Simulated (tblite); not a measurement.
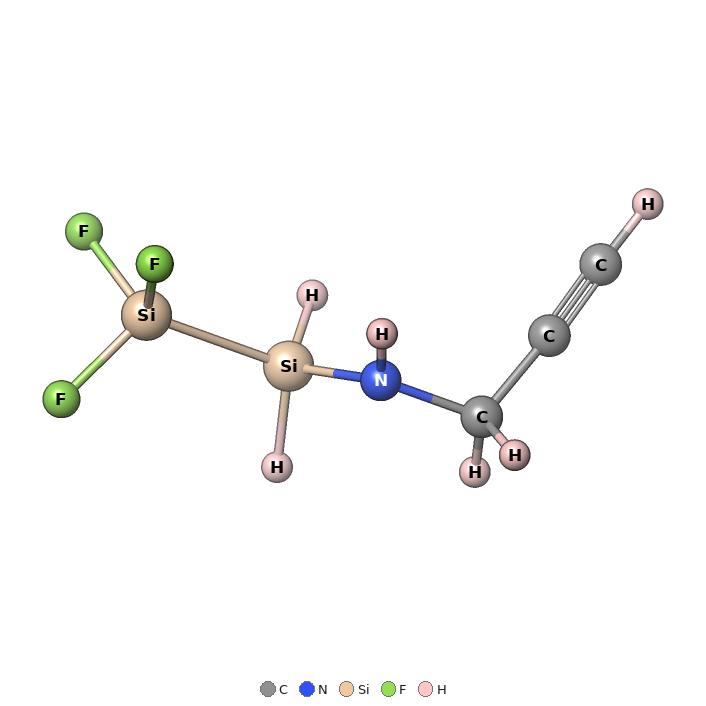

Orthographic view. Distant atoms are faded towards the background colour. Computed geometry: GFN2-xTB optimisation. A GFN2-xTB frequency run at this geometry shows a minimum.

### Give the standard InChI.

InChI=1S/C3H6F3NSi2/c1-2-3-7-8-9(4,5)6/h1,7H,3,8H2

The GFN2-xTB harmonic vibrations run behind this (15 atoms in its input) needed 1 s of wall time on one thread of Arm Neoverse N1, with a peak memory of 0.18 GiB. The host was shared with other jobs.
